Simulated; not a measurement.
# RbLiH2O2: complex band structure, part 3 of 3

A new crystal, RbLiH2O2: structure, gap and complex bands. It is built by putting Rb for part of the Li in the LiHO structure of space group Aem2, with the volume rescaled by atomic radii. The parent structure comes from the Materials Project.

PBE DFT, plane waves, PAW files (the session's first sound run).

So far, gap on the k-mesh (eV): 2.99 in steps 3, 5 and 6.

The structure was built from a prototype and need not be the compound's stable phase.

### 7. Complex bands at another level, cutoff 1240 eV

This step: PBE DFT, plane waves, norm-conserving files; complex bands by layer matching along the plane's normal.

The complex bands at that level, over its own gap, at (0, 0) and (0.5, 0).

input.yaml

```yaml
crystal:
  lattice:
    - [5.09867444, 0.0, 0.0]
    - [-0.006392489, 5.098670432, 0.0]
    - [0.893321083, -0.892201778, 5.164176956]
  atoms:
    - { symbol: Li, position: [0.5584924055, 0.5584924055, 0.5] }
    - { symbol: Rb, position: [0.9910553982, 0.9910553982, 0.5] }
    - { symbol: H, position: [0.5254749148, 0.7809489319, 0.118227946] }
    - { symbol: H, position: [0.7809489319, 0.5254749148, 0.881772054] }
    - { symbol: O, position: [0.5208419183, 0.8009004514, 0.3032900221] }
    - { symbol: O, position: [0.8009004514, 0.5208419183, 0.6967099779] }
kpoints:
  mp_grid: { grid: [6, 6, 6] }
scf:
  occupations: { method: fixed }
hamiltonian:
  xc: pbe
  pseudopotentials: { kind: nc }
output:
  eigenvalues: true
  transmission:
    leads: [[0, 0]]
    kpoints: [[0.0, 0.0], [0.5, 0.0]]
    e_range: [-1.0, 3.99]
    de: 0.1
```

The run is started by

```
> dft run input.yaml --threads 2 --pin off --max-ram 4096MiB --backend cpu --events-out ev --progress --plain --runs-dir out
```

Numbers of over 12 decimals in the logs are rounded to 6 here.

What it wrote:

```text
[...]
Crystal: 6 atoms, lattice volume = 134.250 Å³
Basis set: ecut = 1240 eV, 13329 PW (Γ)
Bands: 19, of which v1, the nominal top of the filled ones, is band 13 counted from 1 (12 counted from 0)
Symmetry: 2 space group operations
[...]
k-points: 68 of 216 (time reversal used)
[...]
SCF iter   1: F=—  HF=-1896.254464 eV  |F-HF|=—  |Δ(HF+E_count)|=         —  Δρ=4.78e-2  dr2=4.66e0  ethr=3.10e-3  ⟨swp⟩=6.1  Hψ=6815  notcnv=0  defer=212
[...]
SCF iter   9: F=-1894.477570 eV  HF=-1894.477570 eV  |F-HF|=8.92e-9  |Δ(HF+E_count)|=   2.71e-7  Δρ=1.72e-6  dr2=3.97e-9  ethr=3.85e-10  ⟨swp⟩=14.5  Hψ=9419  notcnv=0
SCF 1 converged in 9 iterations: F = -1894.477570 eV  dr2 = 3.97e-9
transmission: 11 of 22 steps passed
transmission: 22 of 22 steps passed
SCF converged after 9 iterations
Free energy (F): -1894.477570 eV
[...]
Internal energy: -1894.477570 eV  (E = F + TS)
E sigma→0 (E₀):  -1894.477570 eV
Fermi energy:    -0.922456 eV
[...]
--- Band table (eV; the first three rows and the last of 68) ---
  k-point 0: bands = [... 9 lower, -1.3946, -1.3009, -1.1429, -0.9225, 2.0673, 5.9159, 5.9925, 7.1436, ... 2 higher]
  k-point 1: bands = [... 9 lower, -1.4350, -1.2611, -1.1127, -0.9355, 2.3000, 5.4715, 6.4244, 7.0986, ... 2 higher]
  k-point 2: bands = [... 9 lower, -1.4868, -1.1890, -1.0603, -0.9746, 2.9296, 4.7925, 6.8360, 7.0894, ... 2 higher]
  k-point 67: bands = [... 9 lower, -1.4318, -1.2712, -1.2074, -1.0966, 5.0582, 5.1356, 5.6957, 6.0019, ... 2 higher]
--- Transmission ---
  basis      : 673 plane waves across, 11 finite elements along
  points     : 2, as listed
[...]
channels       : 0.000000e0 a spin
[...]
slowest decay  : 0.4689 /Å at (0.0000, 0.0000)
```

Run time: 11 min. Hardware: 2 threads of Arm Neoverse V2, shared host; peak memory 3.3 GiB.

This step gave:

* level to which the leads are filled: 1.495 eV from the Fermi level
* decay constant at the filling level, zone centre: 0.4689 Å⁻¹
* decay constant at the filling level, slowest listed point: 0.4689 Å⁻¹

K parallel (0, 0); values up to 1.5 1/Å, a degenerate pair printed once or twice; energies at which all values exceed this have no row. The Im kz of the slowest decaying states by energy, zero at the highest filled level on the SCF mesh:

| energy (eV) | decay 1 (Å⁻¹) | decay 2 (Å⁻¹) | decay 3 (Å⁻¹) | decay 4 (Å⁻¹) |
| --- | --- | --- | --- | --- |
| -1.000 | 0.740 | 0.779 | 0.832 | 1.13 |
| -0.500 | 0.461 | 0.698 | 1.13 | 1.22 |
| 0.000 | 0.0166 | 0.392 | 0.588 | 1.12 |
| 0.500 | 0.567 | 0.708 | 0.732 | 1.10 |
| 1.000 | 0.526 | 0.835 | 0.852 | 1.06 |
| 1.500 | 0.469 | 0.890 | 0.976 | 1.01 |
| 2.000 | 0.392 | 0.917 | 0.967 | 0.990 |
| 2.500 | 0.283 | 0.922 | 0.923 | 1.00 |
| 3.000 | 0.879 | 0.912 | 1.02 | 1.25 |
| 3.500 | 0.836 | 0.895 | 1.03 | 1.21 |

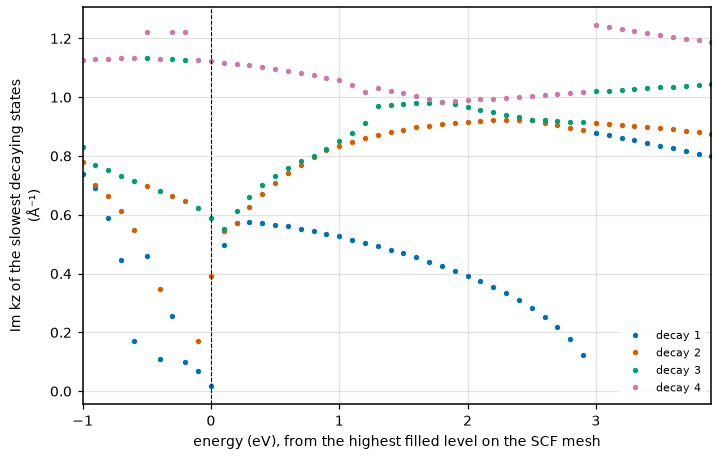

Im kz of the slowest decaying states against energy.

K parallel (0.5, 0); values up to 1.5 1/Å, a degenerate pair printed once or twice; energies at which all values exceed this have no row. The Im kz of the slowest decaying states by energy, zero at the highest filled level on the SCF mesh:

| energy (eV) | decay 1 (Å⁻¹) | decay 2 (Å⁻¹) | decay 3 (Å⁻¹) | decay 4 (Å⁻¹) |
| --- | --- | --- | --- | --- |
| -1.000 | 0.578 | 0.694 | 0.915 | 1.04 |
| -0.500 | 0.345 | 0.427 | 1.04 | 1.15 |
| 0.000 | 0.370 | 0.724 | 1.03 | 1.13 |
| 0.500 | 0.743 | 0.786 | 1.03 | 1.14 |
| 1.000 | 0.877 | 0.902 | 0.923 | 1.10 |
| 1.500 | 0.855 | 0.913 | 1.05 | 1.23 |
| 2.000 | 0.788 | 0.948 | 1.08 | 1.22 |
| 2.500 | 0.717 | 0.987 | 1.09 | 1.18 |
| 3.000 | 0.639 | 1.01 | 1.07 | 1.11 |
| 3.500 | 0.547 | 0.984 | 0.997 | 1.14 |

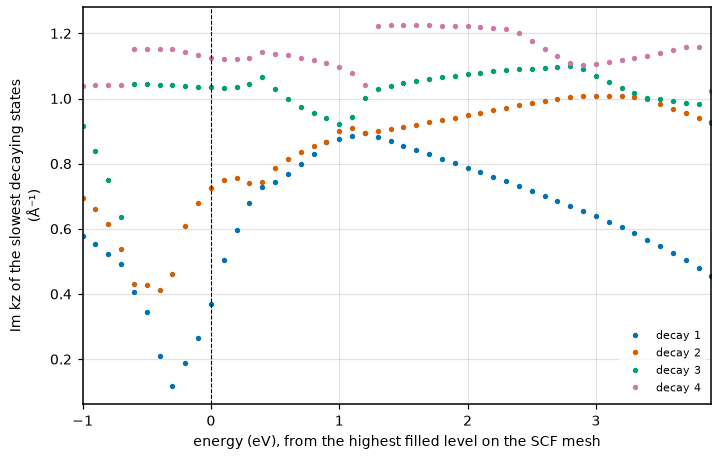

Im kz of the slowest decaying states, plotted against energy.

At the listed wavevectors the last open channel is at -0.10 eV and the next at +3.00 eV on the grid. At +1.50 eV, the grid energy nearest the filling level (the middle of the gap on the SCF mesh), the slowest state at the listed wavevectors decays with κ = 0.469 Å⁻¹, its amplitude falling by e over 2.1 Å; the first such run, plane (001), gave 0.469 Å⁻¹.

### 8. A repeat with changed settings: accuracy = "high"

This step: PBE DFT, plane waves, PAW files; complex bands by layer matching along the plane's normal; changed: accuracy = "high".

This run repeats an earlier one, its twin (the complex run, plane (001)), with one setting changed (accuracy; files written aside). It is meant to test how the run responds. Where the input is shown as a difference, that is against the step before, not the twin.

Changes to input.yaml since step 7:

```diff
@@ -18,3 +18,2 @@
   xc: pbe
-  pseudopotentials: { kind: nc }
 output:
@@ -26 +25,2 @@
     de: 0.1
+accuracy: high
```

What it wrote:

```text
[...]
Crystal: 6 atoms, lattice volume = 134.250 Å³
Basis set: ecut = 420 eV, 2613 PW (Γ)
Bands: 19, of which v1, the nominal top of the filled ones, is band 13 counted from 1 (12 counted from 0)
Symmetry: 2 space group operations
[...]
k-points: 68 of 216 (time reversal used)
[...]
SCF iter   1: F=—  HF=-4641.427297 eV  |F-HF|=—  |Δ(HF+E_count)|=         —  Δρ=1.74e-3  dr2=4.45e-3  ethr=1.77e-3  ⟨swp⟩=4.9  Hψ=6092  notcnv=0  defer=266
[...]
SCF iter   6: F=-4641.427262 eV  HF=-4641.427262 eV  |F-HF|=4.53e-8  |Δ(HF+E_count)|=   1.39e-6  Δρ=5.07e-6  dr2=3.91e-8  ethr=3.85e-10  ⟨swp⟩=8.7  Hψ=7569  notcnv=0
SCF 1 converged in 6 iterations: F = -4641.427262 eV  dr2 = 3.91e-8
[...]
transmission: 9 of 18 steps passed
transmission: 18 of 18 steps passed
SCF converged after 6 iterations
Free energy (F): -4641.427262 eV
[...]
Internal energy: -4641.427262 eV  (E = F + TS)
E sigma→0 (E₀):  -4641.427262 eV
Fermi energy:    -0.932750 eV
[...]
--- Band table (eV; the first three rows and the last of 68) ---
  k-point 0: bands = [... 9 lower, -1.4052, -1.3103, -1.1523, -0.9327, 2.0610, 5.9107, 5.9818, 7.1335, ... 2 higher]
  k-point 1: bands = [... 9 lower, -1.4453, -1.2708, -1.1221, -0.9457, 2.2937, 5.4626, 6.4172, 7.0904, ... 2 higher]
  k-point 2: bands = [... 9 lower, -1.4970, -1.1988, -1.0698, -0.9847, 2.9239, 4.7823, 6.8299, 7.0836, ... 2 higher]
  k-point 67: bands = [... 9 lower, -1.4417, -1.2810, -1.2176, -1.1062, 5.0504, 5.1271, 5.6867, 5.9969, ... 2 higher]
--- Transmission ---
  basis      : 225 plane waves across, 9 finite elements along
  points     : 2, as listed
[...]
channels       : 0.000000e0 a spin
[...]
slowest decay  : 0.4695 /Å at (0.0000, 0.0000)
```

Run time: 37 s. Hardware: 2 threads; peak memory 0.63 GiB; 58 s of CPU time.

Numbers from this step:

```
free energy                                               : -4641.4273 eV
Fermi energy                                              : -0.9327 eV
gap on the k-mesh                                         : 2.994 eV
level to which the leads are filled                       : 1.497 eV from the Fermi level
decay constant at the filling level, zone centre          : 0.4695 Å⁻¹
decay constant at the filling level, slowest listed point : 0.4695 Å⁻¹
```

K parallel (0, 0); values up to 1.5 1/Å, a degenerate pair printed once or twice; energies at which all values exceed this have no row. The Im kz of the slowest decaying states by energy, zero at the highest filled level on the SCF mesh:

| energy (eV) | decay 1 (Å⁻¹) | decay 2 (Å⁻¹) | decay 3 (Å⁻¹) | decay 4 (Å⁻¹) |
| --- | --- | --- | --- | --- |
| -1.000 | 0.740 | 0.779 | 0.832 | 1.13 |
| -0.500 | 0.460 | 0.698 | 1.13 | 1.22 |
| 0.000 | 0.0497 | 0.391 | 0.587 | 1.12 |
| 0.500 | 0.568 | 0.708 | 0.732 | 1.10 |
| 1.000 | 0.527 | 0.835 | 0.852 | 1.06 |
| 1.500 | 0.470 | 0.89 | 0.976 | 1.01 |
| 2.000 | 0.393 | 0.917 | 0.967 | 0.990 |
| 2.500 | 0.284 | 0.923 | 0.923 | 1.00 |
| 3.000 | 0.880 | 0.912 | 1.02 | 1.25 |
| 3.500 | 0.836 | 0.895 | 1.03 | 1.21 |

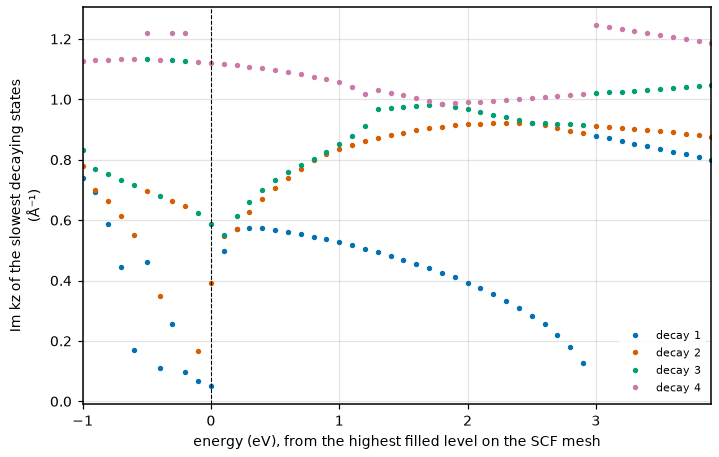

Im kz of the slowest decaying states, plotted against energy.

K parallel (0.5, 0); values up to 1.5 1/Å, a degenerate pair printed once or twice; energies at which all values exceed this have no row. Im kz of the slowest decaying states against energy, zero at the highest filled level on the SCF mesh:

| energy (eV) | decay 1 (Å⁻¹) | decay 2 (Å⁻¹) | decay 3 (Å⁻¹) | decay 4 (Å⁻¹) |
| --- | --- | --- | --- | --- |
| -1.000 | 0.578 | 0.694 | 0.914 | 1.04 |
| -0.500 | 0.344 | 0.426 | 1.04 | 1.15 |
| 0.000 | 0.371 | 0.725 | 1.03 | 1.13 |
| 0.500 | 0.744 | 0.786 | 1.03 | 1.14 |
| 1.000 | 0.877 | 0.902 | 0.923 | 1.10 |
| 1.500 | 0.855 | 0.913 | 1.05 | 1.23 |
| 2.000 | 0.788 | 0.948 | 1.08 | 1.22 |
| 2.500 | 0.717 | 0.987 | 1.09 | 1.18 |
| 3.000 | 0.639 | 1.01 | 1.07 | 1.11 |
| 3.500 | 0.548 | 0.984 | 0.998 | 1.14 |

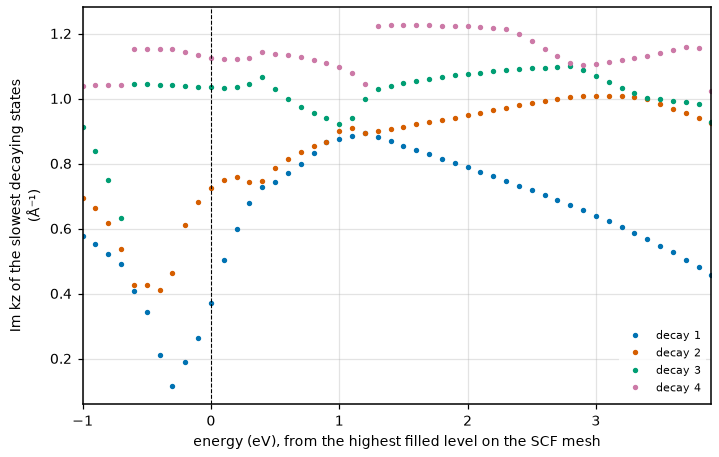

Im kz of the slowest decaying states, plotted against energy.

The least decay constant is 0.469 Å⁻¹ against 0.469 Å⁻¹ in the twin: no change within 1 %.

### 9. Results

```
band gap                                         : 2.99 eV
least decay constant at mid-gap, normal to (001) : 0.469 Å⁻¹
least decay constant at mid-gap, normal to (100) : 0.408 Å⁻¹
least decay constant, norm-conserving files      : 0.469 Å⁻¹
```

**Reading.** With PBE, the slowest decay at the wavevectors tried is κ = 0.408 Å⁻¹, normal to (100). Through such a film the transmission near mid-gap falls as exp(−2κd), a factor of ten every 2.8 Å. The directions tried decay at nearly the same rate. A free electron under a barrier of half the gap would need a mass of 0.42 mₑ to decay at this rate. With norm-conserving files the gap goes from 2.99 to 2.99 eV and the decay constant, over the first 2 listed wavevectors, from 0.469 to 0.469 Å⁻¹. The compound is made up by substitution; its stability against other phases and against distortions of the cell's symmetry was not tested. A semilocal functional narrows gaps, so real decay constants are likely larger.

[Logs are printed without paths, hosts, clocks, repeated set-up lines and the standing remarks that a program may print on its own settings, such as how far it seeks lower states.]

[Hosts, paths, dates, database ids (printed as entryN), source tags and the programs' standing remarks are cut or masked in the printed files.]

[New means built here by substitution; the compound itself may be known and measured.]
